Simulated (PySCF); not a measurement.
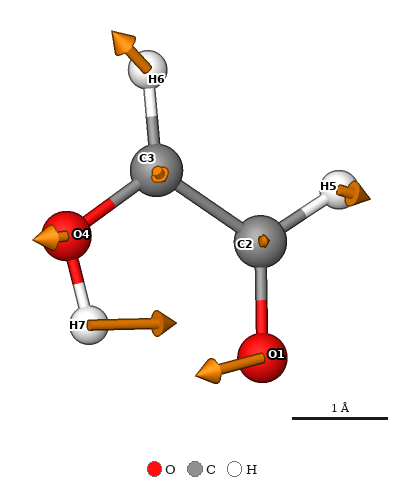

A relaxation of C2H3O2 (multiplicity 2). The starting structure is drawn; orange arrows show the displacements, 20 times their true length. The two geometries are superimposed by the best rigid fit.

The picture is a ball-and-stick view, seen at a tilt.

The start comes from GFN2-xTB. Its atoms were then displaced at random by about 0.01 Å.

Theory: PBE0-D3(BJ)/def2-SVP geometry optimisation, gas phase (PySCF). 

Q: What happened in the run?

A: The largest move after the best rigid fit is that of H7, 0.053 Å. Largest moves by element: H 0.053 Å, O 0.043 Å, C 0.011 Å. Near-neighbour distances that change, for instance: C3–H6 1.063 → 1.092 Å, C3–O4 1.294 → 1.316 Å, O4–H7 0.969 → 0.986 Å, O1–C2 1.226 → 1.238 Å. Bond angles that change, for instance: C3–O4–H7 108.5° → 103.5°, O1–C2–C3 120.9° → 118.6°, O4–C3–H6 119.1° → 116.8°. After 6 geometry steps the energy has fallen by 0.068 eV.

The PBE0-D3(BJ)/def2-SVP geometry optimisation behind this (7 atoms in its input) took 11 s of wall time on one thread of Arm Neoverse V2, with a peak memory of 0.31 GiB. The host was shared with other jobs, which can slow a run.
